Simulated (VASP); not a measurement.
## Geometry relaxation, with input and output: C$_{3}$H$_{7}$ClO (part 3 of 5)

Continued. System: C$_{3}$H$_{7}$ClO (12 atoms in the cell). Method: Kohn-Sham DFT of a periodic cell, PBE with D3(BJ), VASP PAW PBE potentials, recommended, no spin polarisation (VASP 6.6.1); cutoff 400 eV, 1×1×1 k-mesh, Gaussian smearing of 0.01 eV. 

Geometry of the input (Å; fractional positions):
```
15.1894  0.0000  0.0000
0.0000  15.6894  0.0000
0.0000  0.0000  16.1894
O  0.5647  0.6236  0.5529
C  0.5553  0.5533  0.5000
C  0.4743  0.4991  0.5210
C  0.4694  0.4205  0.4666
Cl 0.3735  0.3595  0.4905
H  0.5125  0.6584  0.5496
H  0.6153  0.5158  0.5080
H  0.5517  0.5741  0.4352
H  0.4147  0.5373  0.5126
H  0.4779  0.4803  0.5859
H  0.4649  0.4375  0.4015
H  0.5259  0.3788  0.4764
```

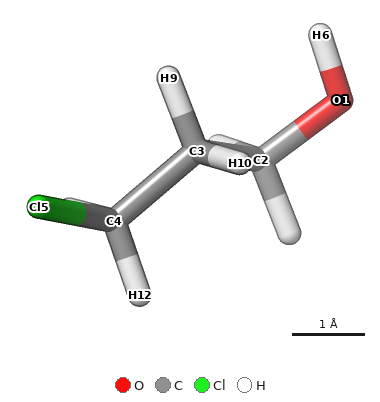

**Figure 1.** The input geometry (stick view of the molecule without its box, seen at an oblique angle; atoms are numbered from 1 in the order of the input).

### Parts of OUTCAR, continued
```
  length of vectors
    15.189373238 15.689373238 16.189373238     0.065835501  0.063737409  0.061768914

  position of ions in fractional coordinates (direct lattice)
     0.564697374  0.623594453  0.552889309
     0.555269129  0.553299836  0.499971407
     0.474273756  0.499141860  0.521040217
     0.469432649  0.420481231  0.466628603
     0.373498597  0.359492487  0.490451055
     0.512510322  0.658380987  0.549562945
     0.615271998  0.515793733  0.507955835
     0.551675039  0.574149413  0.435164118
     0.414708216  0.537299997  0.512627335
     0.477864177  0.480265706  0.585850222
     0.464899030  0.437504651  0.401475394
     0.525899714  0.378838092  0.476383560

  ion indices of the primitive-cell ions
   primitive index   ion index
                 1           1
                 2           2
                 3           3
                 4           4
                 5           5
                 6           6
                 7           7
                 8           8
                 9           9
                10          10
                11          11
                12          12

----------------------------------------------------------------------------------------

 KPOINTS: regular mesh

Automatic generation of k-mesh.
 Grid dimensions read from file:
 generate k-points for:    1    1    1

 Generating k-lattice:

  Cartesian coordinates                     Fractional coordinates (reciprocal lattice)
     0.065835501  0.000000000  0.000000000     1.000000000  0.000000000  0.000000000
     0.000000000  0.063737409  0.000000000     0.000000000  1.000000000  0.000000000
     0.000000000  0.000000000  0.061768914     0.000000000  0.000000000  1.000000000

  Length of vectors
     0.065835501  0.063737409  0.061768914

  Shift w.r.t. Gamma in fractional coordinates (k-lattice)
     0.000000000  0.000000000  0.000000000

 Subroutine IBZKPT returns following result:
 ===========================================

 Found      1 irreducible k-points:

 Following reciprocal coordinates:
            Coordinates               Weight
  0.000000  0.000000  0.000000      1.000000
   k-points           NKPTS =      1   k-points in BZ     NKDIM =      1   number of bands    NBANDS=     23
   number of dos      NEDOS =    301   number of ions     NIONS =     12
   total plane-waves  NPLWV = ******
   dimension x,y,z NGX =   100 NGY =  108 NGZ =  108
   dimension x,y,z NGXF=   200 NGYF=  216 NGZF=  216
   ions per type =               1   3   1   7
   NGX,Y,Z   is equivalent  to a cutoff of  10.94, 11.44, 11.09 a.u.
   NGXF,Y,Z  is equivalent  to a cutoff of  21.89, 22.89, 22.18 a.u.
 SYSTEM =  H7C3ClO
   PREC   = accura    normal or accurate (medium, high low for compatibility)
   ISTART =      0    job   : 0-new  1-cont  2-samecut
   ICHARG =      2    charge: 1-file 2-atom 10-const
   ISPIN  =      1    spin polarized calculation?
   LNONCOLLINEAR =      F non collinear calculations
   LSORBIT =      F    spin-orbit coupling
   LASPH  =      T    aspherical Exc in radial PAW
   ENCUT  =  400.0 eV  29.40 Ry    5.42 a.u.  24.77 25.59 26.40*2*pi/ulx,y,z
   NELM   =    100;   NELMIN=  2; NELMDL= -5     # of ELM steps
   EDIFF  = 0.1E-06   stopping-criterion for ELM
   LREAL  =      F    real-space projection
   EDIFFG = -.3E-01   stopping-criterion for IOM
   NSW    =    120    number of steps for IOM
   IBRION =      2    ionic relax: 0-MD 1-quasi-New 2-CG
   NFREE  =      1    steps in history (QN), initial steepest desc. (CG)
   ISIF   =      2    stress and relaxation
   ISYM   =      0    0-nonsym 1-usesym 2-fastsym
   POTIM  = 0.5000    time-step for ionic-motion
   TEBEG  =    0.0;   TEEND  =   0.0 temperature during run
   PSTRESS=    0.0 pullay stress
   NELECT =      32.0000    total number of electrons
   NUPDOWN=      -1.0000    fix difference up-down
   EMIN   =  10.00;   EMAX   =-10.00  energy-range for DOS
   EFERMI =   0.00;   METHOD = LEGACY
   ISMEAR =     0;   SIGMA  =   0.01  broadening in eV -4-tet -1-fermi 0-gaus
   EFERMI_NEDOS =   21; number of points for ismear=-14 and -15
   IALGO  =     38    algorithm
   IMIX   =      4    mixing-type and parameters
     AMIX     =   0.40;   BMIX     =  1.00
     AMIX_MAG =   1.60;   BMIX_MAG =  1.00
  volume/ion in A,a.u.               =     321.51      2169.66
  Fermi-wavevector in a.u.,A,eV,Ry     =   0.331385  0.626227  1.494139  0.109816
  Thomas-Fermi vector in A             =   1.227497
   LORBIT       =      0    0 simple, 1 ext, 2 COOP (PROOUT), +10 PAW based schemes
   GGA     = PE    functional components
   LHFCALC =     F    Hartree Fock is set to
   AEXX    =    0.0000 exact exchange contribution
   IVDW    =    12    specifies the selected vdW correction
   LEPSILON=     F    determine dielectric tensor
   LRPA    =     F    only Hartree local field effects (RPA)
 conjugate gradient relaxation of ions
 non-spin polarized calculation
 Gauss-broadening in eV      SIGMA  =   0.01
  energy-cutoff  :      400.00
  volume of cell :     3858.12
 maximum number of plane-waves:     35062
 NGX is ok and might be reduce to    98
   NGX = 49   NGY = 51   NGZ = 53

--------------------------------------- Ionic step        1  -------------------------------------------

 number of electron      32.0000008 magnetization

 Free energy of the ion-electron system (eV)
  ---------------------------------------------------
  ext. energy  EPLUGINS =         0.00000000
  ---------------------------------------------------
  free energy    TOTEN  =       -61.88301786 eV

  energy without entropy =      -61.88301786  energy(sigma->0) =      -61.88301786

------------------------ aborting loop because EDIFF is reached ----------------------------------------

 Edisp (eV)   -0.24077

 E8    (eV) :    -0.0696

  FORCE on cell =-STRESS in cart. coord.  units (eV):
  Direction    XX          YY          ZZ          XY          YZ          ZX
  --------------------------------------------------------------------------------------
  -------------------------------------------------------------------------------------
  Total      -0.32666     0.24203    -0.19152    -0.15554     0.58430     0.20698
  in kB      -0.13565     0.10051    -0.07953    -0.06459     0.24265     0.08595
  external pressure =       -0.04 kB  Pullay stress =        0.00 kB

 VOLUME and BASIS-vectors are now :
 -----------------------------------------------------------------------------
  energy-cutoff  :      400.00
  volume of cell :     3858.12
      direct lattice vectors                 reciprocal lattice vectors
    15.189373238  0.000000000  0.000000000     0.065835501  0.000000000  0.000000000
     0.000000000 15.689373238  0.000000000     0.000000000  0.063737409  0.000000000
     0.000000000  0.000000000 16.189373238     0.000000000  0.000000000  0.061768914

 POSITION                                       TOTAL-FORCE (eV/Angst)
 -----------------------------------------------------------------------------------
      8.57740      9.78381      8.95093         0.493802      0.424062      0.578125
      8.43419      8.68093      8.09422        -0.421603     -0.429233     -0.182545
      7.20392      7.83122      8.43531         0.444471     -0.065532     -0.287052
      7.13039      6.59709      7.55442        -0.182395      0.260975      0.268996
      5.67321      5.64021      7.94010        -0.193681     -0.213081     -0.012728
      7.78471     10.32959      8.89708        -0.370986      0.279846     -0.028668
      9.34560      8.09248      8.22349         0.229858     -0.164593     -0.047669
      8.37960      9.00804      7.04503         0.051955     -0.016683     -0.271954
      6.29916      8.42990      8.29912        -0.254794      0.142132     -0.013844
      7.25846      7.53507      9.48455        -0.024645     -0.058950      0.272549
      7.06152      6.86417      6.49963         0.018670      0.006094     -0.261300
      7.98809      5.94373      7.71235         0.209347     -0.165036     -0.013909
 -----------------------------------------------------------------------------------
    total drift:                                0.000423     -0.000557      0.000613

  FREE ENERGIE OF THE ION-ELECTRON SYSTEM (eV)
  ---------------------------------------------------
  free  energy   TOTEN  =       -62.1237861844 eV

  energy  without entropy=      -62.1237861844  energy(sigma->0) =      -62.12378618

--------------------------------------- Ionic step        2  -------------------------------------------

 number of electron      32.0000011 magnetization

------------------------ aborting loop because EDIFF is reached ----------------------------------------

 Edisp (eV)   -0.24041

 E8    (eV) :    -0.0695

  FORCE on cell =-STRESS in cart. coord.  units (eV):
  Direction    XX          YY          ZZ          XY          YZ          ZX
  --------------------------------------------------------------------------------------
  -------------------------------------------------------------------------------------
  Total      -1.96460    -0.72403    -1.71672     1.51124     1.14672    -0.41835
  in kB      -0.81585    -0.30067    -0.71291     0.62758     0.47620    -0.17373
  external pressure =       -0.61 kB  Pullay stress =        0.00 kB

 VOLUME and BASIS-vectors are now :
 -----------------------------------------------------------------------------
  energy-cutoff  :      400.00
  volume of cell :     3858.12
      direct lattice vectors                 reciprocal lattice vectors
    15.189373238  0.000000000  0.000000000     0.065835501  0.000000000  0.000000000
     0.000000000 15.689373238  0.000000000     0.000000000  0.063737409  0.000000000
     0.000000000  0.000000000 16.189373238     0.000000000  0.000000000  0.061768914

 POSITION                                       TOTAL-FORCE (eV/Angst)
 -----------------------------------------------------------------------------------
      8.57740      9.78381      8.95093        -0.490635      0.492321      0.171843
      8.41385      8.66022      8.08542         1.154518      0.442625     -0.217703
      7.22536      7.82806      8.42147        -1.367712      0.206971      0.996850
      7.12159      6.60968      7.56740         0.420785     -0.788987     -0.772958
      5.66387      5.62993      7.93948         0.001842      0.022035      0.008471
      7.76681     10.34309      8.89570         0.458127     -0.328484      0.014256
      9.35668      8.08454      8.22119        -0.299723      0.093650     -0.143529
      8.38210      9.00724      7.03191        -0.012966     -0.159893      0.001273
      6.28687      8.43676      8.29845         0.484805     -0.279976      0.064233
      7.25727      7.53222      9.49770         0.042479      0.141203     -0.414745
      7.06243      6.86447      6.48703        -0.003949     -0.103676      0.362722
      7.99819      5.93577      7.71168        -0.387571      0.262213     -0.070712
 -----------------------------------------------------------------------------------
    total drift:                                0.000925     -0.000523      0.000034

  FREE ENERGIE OF THE ION-ELECTRON SYSTEM (eV)
  ---------------------------------------------------
  free  energy   TOTEN  =       -62.0929087350 eV

  energy  without entropy=      -62.0929087350  energy(sigma->0) =      -62.09290873

--------------------------------------- Ionic step        3  -------------------------------------------

 number of electron      32.0000010 magnetization

------------------------ aborting loop because EDIFF is reached ----------------------------------------

 Edisp (eV)   -0.24064

 E8    (eV) :    -0.0695

  FORCE on cell =-STRESS in cart. coord.  units (eV):
  Direction    XX          YY          ZZ          XY          YZ          ZX
  --------------------------------------------------------------------------------------
  -------------------------------------------------------------------------------------
  Total      -0.95602    -0.14887    -0.75601     0.44327     0.79232    -0.02739
  in kB      -0.39701    -0.06182    -0.31395     0.18408     0.32903    -0.01137
  external pressure =       -0.26 kB  Pullay stress =        0.00 kB

 VOLUME and BASIS-vectors are now :
 -----------------------------------------------------------------------------
  energy-cutoff  :      400.00
  volume of cell :     3858.12
      direct lattice vectors                 reciprocal lattice vectors
    15.189373238  0.000000000  0.000000000     0.065835501  0.000000000  0.000000000
     0.000000000 15.689373238  0.000000000     0.000000000  0.063737409  0.000000000
     0.000000000  0.000000000 16.189373238     0.000000000  0.000000000  0.061768914

 POSITION                                       TOTAL-FORCE (eV/Angst)
 -----------------------------------------------------------------------------------
      8.57740      9.78381      8.95093         0.125111      0.451659      0.425773
      8.42692      8.67353      8.09108         0.121456     -0.134421     -0.181003
      7.21158      7.83009      8.43037        -0.194926      0.050016      0.165938
      7.12724      6.60158      7.55906         0.044298     -0.109001     -0.101591
      5.66987      5.63654      7.93988        -0.123077     -0.128804     -0.005602
      7.77832     10.33441      8.89659        -0.058345      0.051042     -0.012511
      9.34956      8.08964      8.22267         0.036385     -0.066470     -0.082787
      8.38049      9.00776      7.04035         0.030178     -0.066847     -0.174704
      6.29477      8.43235      8.29888         0.025026     -0.020765      0.018912
      7.25803      7.53405      9.48925        -0.003953      0.016140      0.016547
      7.06185      6.86428      6.49513         0.011811     -0.036807     -0.031100
      7.99170      5.94089      7.71211        -0.013965     -0.005740     -0.037869
 -----------------------------------------------------------------------------------
    total drift:                                0.000669     -0.000585      0.000422

  FREE ENERGIE OF THE ION-ELECTRON SYSTEM (eV)
  ---------------------------------------------------
  free  energy   TOTEN  =       -62.1376919060 eV

  energy  without entropy=      -62.1376919060  energy(sigma->0) =      -62.13769191

[... ionic steps 4 to 22 ...]

--------------------------------------- Ionic step       23  -------------------------------------------

 number of electron      32.0000010 magnetization

------------------------ aborting loop because EDIFF is reached ----------------------------------------

 Edisp (eV)   -0.23943

 E8    (eV) :    -0.0692

  FORCE on cell =-STRESS in cart. coord.  units (eV):
  Direction    XX          YY          ZZ          XY          YZ          ZX
  --------------------------------------------------------------------------------------
  -------------------------------------------------------------------------------------
  Total      -1.46001    -1.28777    -1.45990    -0.01781     0.14800     0.03582
  in kB      -0.60630    -0.53478    -0.60626    -0.00740     0.06146     0.01488
  external pressure =       -0.58 kB  Pullay stress =        0.00 kB

 VOLUME and BASIS-vectors are now :
 -----------------------------------------------------------------------------
  energy-cutoff  :      400.00
  volume of cell :     3858.12
      direct lattice vectors                 reciprocal lattice vectors
    15.189373238  0.000000000  0.000000000     0.065835501  0.000000000  0.000000000
     0.000000000 15.689373238  0.000000000     0.000000000  0.063737409  0.000000000
     0.000000000  0.000000000 16.189373238     0.000000000  0.000000000  0.061768914

 POSITION                                       TOTAL-FORCE (eV/Angst)
```

Run time: the PBE+D3(BJ) relaxation behind this (12 atoms in its input) took 47 min (wall time) on one MPI rank of Intel Xeon Platinum 8559C (Emerald Rapids). Command: `mpirun -np 1 vasp_gam > vasp.out`. The host was shared with other jobs.
